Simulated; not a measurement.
# Be on the B site in BN: how the atoms around it move

Be on the B site in BN, a crystal with space group F4̄3m: charge state −1, in a supercell of 128 atoms. The atoms were relaxed with r²SCAN.

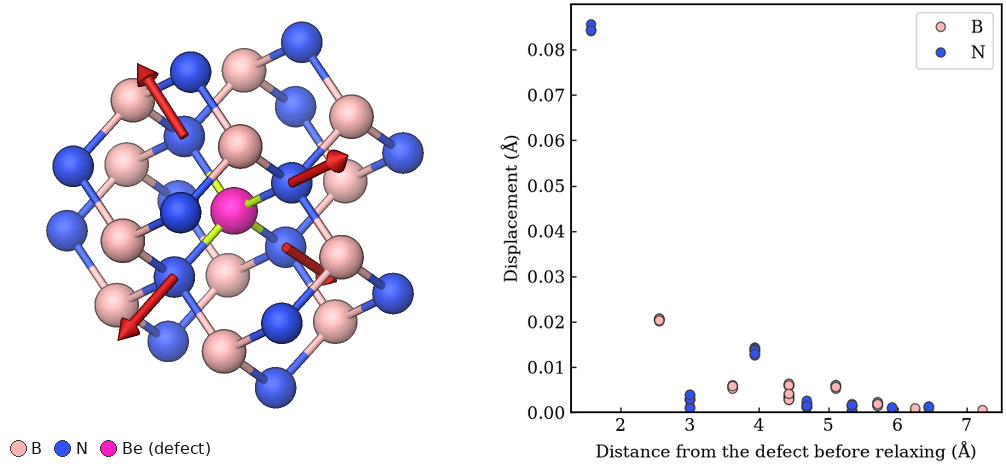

Left: the surroundings of the defect before relaxing, with arrows 18 times as long as the displacements. Right: how far each other atom moves.

The nearest neighbours of the Be atom are four N. Their distance from it grows from 1.56 to 1.65 Å on average. The largest displacement of another atom is 0.09 Å; beyond 5.1 Å, half the shortest distance between a defect and its periodic image, no atom moves by more than 0.01 Å.

Run time: 92 s on 8 threads of Arm Neoverse V2, shared host (relaxation of atoms, r2SCAN, BeB63N64, 128 atoms, charge -1, k-mesh 1×1×1, cutoff 500 eV).
